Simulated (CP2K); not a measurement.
# PM6 run of CH3BOS (SMILES SB1CO1)

Aim: the vertical ionisation energy of CH3BOS at PM6, from 2 runs. 

The calculation is run with CP2K 2026.2.

3 further runs of the same task are left out: 3 set aside as unsound or not needed.

**1. Starting point**

The species is CH3BOS (7 atoms), meant as a singlet with charge 0. As SMILES, `SB1CO1`. Geometry: relaxed at GFN2-xTB. This is one conformer, not always the lowest.

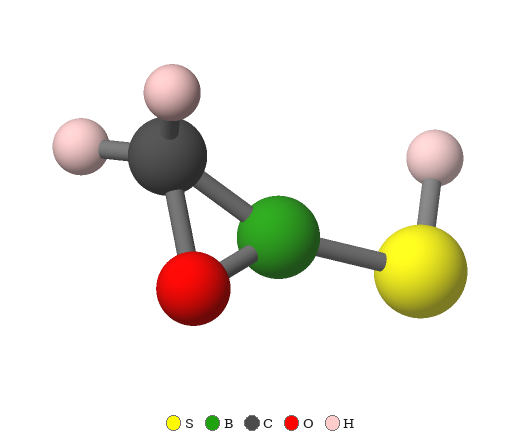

Viewed from a chosen angle; sulfur yellow, boron green, carbon dark grey, oxygen red, hydrogen pink.

**2. Energy and gradient at PM6**

gas.inp reads:

```
&FORCE_EVAL
  METHOD QUICKSTEP
  &DFT
    &QS
      METHOD PM6
      EPS_DEFAULT 1.0E-10
      &SE
        &COULOMB
          CUTOFF [angstrom] 50
          RC_RANGE [angstrom] 0
        &END COULOMB
        &EXCHANGE
          CUTOFF [angstrom] 50
          RC_RANGE [angstrom] 0
        &END EXCHANGE
      &END SE
    &END QS
    &POISSON
      PERIODIC NONE
      POISSON_SOLVER ANALYTIC
    &END POISSON
    &SCF
      SCF_GUESS ATOMIC
      EPS_SCF 1.0E-07
      MAX_SCF 100
      &DIAGONALIZATION
        ALGORITHM STANDARD
      &END DIAGONALIZATION
      &MIXING
        METHOD DIRECT_P_MIXING
        ALPHA 0.4
      &END MIXING
    &END SCF
    ! extra output
    &PRINT
      &MOMENTS
        PERIODIC F
        REFERENCE COM
        MAX_MOMENT 1
      &END MOMENTS
      &MO ON
        ENERGIES T
        OCCUPATION_NUMBERS T
        NDIGITS 6
        &EACH
          QS_SCF 0
        &END EACH
        ADD_LAST NUMERIC
      &END MO
      &HIRSHFELD OFF
      &END HIRSHFELD
    &END PRINT
  &END DFT
  ! structure
  &SUBSYS
    &CELL
      ABC 19.5 19 18.9
      PERIODIC NONE
    &END CELL
    &COORD
      S     -1.717410     0.386730    -1.262020
      B     -0.433280    -0.256040    -0.237220
      C      0.821790    -0.192540     0.607410
      O      0.000490    -1.378910     0.319050
      H     -1.299310     1.648770    -1.273810
      H      1.816890    -0.274220     0.187970
      H      0.810840     0.066210     1.658620
    &END COORD
    &TOPOLOGY
      &CENTER_COORDINATES
      &END CENTER_COORDINATES
    &END TOPOLOGY
  &END SUBSYS
  ! extra output
  &PRINT
    &FORCES ON
    &END FORCES
  &END PRINT
&END FORCE_EVAL

&GLOBAL
  PROJECT_NAME gas
  RUN_TYPE ENERGY_FORCE
  PRINT_LEVEL MEDIUM
&END GLOBAL
```

Launch:

```bash
$ OMP_NUM_THREADS=1 cp2k.psmp gas.inp > gas.out
```

Standard output:

```text
CP2K| version string:                                       CP2K version 2026.2
[...]
 GLOBAL| Method name                                                        CP2K
[...]
 GLOBAL| Run type                                                   ENERGY_FORCE
[...]
                             - Atoms:                                          7
[...]
                             - Spherical basis functions:                     24
[...]
 Number of electrons:                                                         22
[...]
     1 P_Mix/Diag. 0.40E+00    0.0     0.86143943       -20.3119423281 -2.03E+01
[...]
    27 DIIS/Diag.  0.84E-07    0.0     0.00000006       -25.1503519514 -7.11E-14
  *** SCF run converged in    27 steps ***
  Core-core repulsion energy [eV]:                           1136.45341866929948
  Core Hamiltonian energy [eV]:                             -1093.78847838437514
  Two-electron integral energy [eV]:                        -1454.08164272238992
  Electronic energy [eV]:                                   -1820.82929974557032
  Total energy [eV]:                                         -684.37588107627073
  Atomic reference energy [eV]:                               682.88454307874167
  Heat of formation [kcal/mol]:                               -34.39107395034503
[...]
 SE_DIPOLE| Moment [Debye]         -0.52847272      -2.13047325       0.13525919
 SE_DIPOLE| Derivative [a.u.]       0.00000000       0.00000000       0.00000000
 ENERGY| Total FORCE_EVAL ( QS ) energy [hartree]            -25.150351951371917
 FORCES| Atomic forces [hartree/bohr]
 FORCES|   Atom     x               y               z               |f|
 FORCES|      1  3.56696275E-03 -1.36756820E-02  5.57992377E-03   1.51948363E-02
 FORCES|      2 -4.76401660E-02  3.86646166E-02 -4.14566539E-02   7.40485796E-02
 FORCES|      3  4.30356262E-02  2.74748184E-02  2.28545883E-02   5.59398156E-02
 FORCES|      4 -6.49068418E-03 -6.61311865E-02  1.08982550E-02   6.73367267E-02
 FORCES|      5  2.91708237E-03  1.09783756E-02 -5.63294821E-04   1.13732758E-02
 FORCES|      6  2.84166932E-03  1.18520023E-03  5.41945020E-04   3.12625792E-03
 FORCES|      7  1.76950959E-03  1.50385762E-03  2.14523663E-03   3.16145411E-03
 FORCES| Sum    -8.25728375E-16  2.49800181E-16  9.71445147E-17
 FORCES| Total atomic force                                       8.68138546E-16
[...]
```

It took 0.28 s on 1 thread of Arm Neoverse V1, shared host.

**3. The doublet cation**

job.inp reads:

```
&GLOBAL
  PROJECT job
  RUN_TYPE ENERGY_FORCE
  PRINT_LEVEL MEDIUM
&END

&FORCE_EVAL
  METHOD QUICKSTEP
  &DFT
    CHARGE 1
    MULTIPLICITY 2
    LSD T
    &QS
      METHOD PM6
      EPS_DEFAULT 1.0E-10
      &SE
        &COULOMB
          CUTOFF [angstrom] 50
          RC_RANGE [angstrom] 0
        &END
        &EXCHANGE
          CUTOFF [angstrom] 50
          RC_RANGE [angstrom] 0
        &END
      &END
    &END
    &POISSON
      PERIODIC NONE
      POISSON_SOLVER ANALYTIC
    &END
    &SCF
      SCF_GUESS ATOMIC
      EPS_SCF 1.0E-07
      MAX_SCF 80
      &DIAGONALIZATION
        ALGORITHM STANDARD
      &END
      &MIXING
        METHOD DIRECT_P_MIXING
        ALPHA 0.4
      &END
    &END
    &PRINT
      &MOMENTS
        PERIODIC F
        REFERENCE COM
        MAX_MOMENT 1
      &END
      &MO ON
        ENERGIES T
        OCCUPATION_NUMBERS T
        NDIGITS 6
        &EACH
          QS_SCF 0
        &END
        ADD_LAST NUMERIC
      &END
      &HIRSHFELD OFF
      &END
    &END
  &END
  &SUBSYS
    &CELL
      ABC 19.5 19 18.9
      PERIODIC NONE
    &END
    &COORD
      S     -1.717410     0.386730    -1.262020
      B     -0.433280    -0.256040    -0.237220
      C      0.821790    -0.192540     0.607410
      O      0.000490    -1.378910     0.319050
      H     -1.299310     1.648770    -1.273810
      H      1.816890    -0.274220     0.187970
      H      0.810840     0.066210     1.658620
    &END
    &TOPOLOGY
      &CENTER_COORDINATES
      &END
    &END
  &END
  &PRINT
    &FORCES ON
    &END
  &END
&END
```

Launch:

```bash
$ OMP_NUM_THREADS=1 cp2k.psmp -i job.inp > job.out 2>&1
```

Standard output:

```text
CP2K| version string:                                       CP2K version 2026.2
[...]
 GLOBAL| Method name                                                        CP2K
[...]
 GLOBAL| Run type                                                   ENERGY_FORCE
[...]
                             - Atoms:                                          7
[...]
                             - Spherical basis functions:                     24
[...]
 Number of electrons:                                                         11
[...]
     1 P_Mix/Diag. 0.40E+00    0.0     0.54626651       -19.9273296199 -1.99E+01
[...]
    44 DIIS/Diag.  0.17E-06    0.0     0.00000010       -24.8007364945 -8.24E-13
  *** SCF run converged in    44 steps ***
  Core-core repulsion energy [eV]:                           1136.45341866929948
  Core Hamiltonian energy [eV]:                             -1051.24646797657647
  Two-electron integral energy [eV]:                        -1520.13862274192229
  Electronic energy [eV]:                                   -1811.31577934753773
  Total energy [eV]:                                         -674.86236067823825
  Atomic reference energy [eV]:                               682.88454307874167
  Heat of formation [kcal/mol]:                               184.99593562022147
[...]
 SE_DIPOLE| Moment [Debye]          2.46214474      -3.60596821       2.52135445
 SE_DIPOLE| Derivative [a.u.]       0.00000000       0.00000000       0.00000000
 ENERGY| Total FORCE_EVAL ( QS ) energy [hartree]            -24.800736494540541
 FORCES| Atomic forces [hartree/bohr]
 FORCES|   Atom     x               y               z               |f|
 FORCES|      1 -5.72602331E-03 -2.20975308E-03 -3.35330732E-03   6.99392748E-03
 FORCES|      2 -2.51786811E-02  1.81049811E-02 -2.13598989E-02   3.76563621E-02
 FORCES|      3  3.96247069E-02  3.19534259E-02  1.95494472E-02   5.45281552E-02
 FORCES|      4 -1.81729205E-02 -6.02258019E-02  1.46887909E-03   6.29250337E-02
 FORCES|      5 -7.49272943E-04  7.30782938E-03 -2.26682994E-03   7.68793198E-03
 FORCES|      6  7.35431766E-03  1.79213860E-03 -3.27414375E-04   7.57660539E-03
 FORCES|      7  2.84787325E-03  3.27717999E-03  6.28912427E-03   7.64221008E-03
 FORCES| Sum     2.98372438E-16  1.11022302E-16 -2.08166817E-16
 FORCES| Total atomic force                                       3.80375455E-16
[...]
```

It took 0.34 s on 1 thread of Arm Neoverse V1, shared host.

**4. Summary of results**

At PM6:

| quantity | value |
| --- | --- |
| singlet CH3BOS: total energy | -25.15035 Eh |
| singlet CH3BOS: dipole moment | 2.20 D |
| singlet CH3BOS: HOMO energy | -9.83 eV |
| singlet CH3BOS: heat of formation at this unrelaxed shape | -34.4 kcal/mol |
| singlet CH3BOS: largest force on an atom | 3.808 eV/Å |
| doublet cation: total energy | -24.80074 Eh |
| doublet cation: HOMO energy (highest over α and β) | -15.62 eV |
| doublet cation: heat of formation at this unrelaxed shape | 185.0 kcal/mol |
| doublet cation: largest force on an atom | 3.236 eV/Å |
| vertical ionisation energy (to the doublet cation) | 9.514 eV |

**Reading.** Removing an electron at fixed nuclei costs 9.51 eV (918 kJ/mol). The largest force (singlet CH3BOS) is 3.81 eV/Å: the shape isn't a stationary point for this species at this level.
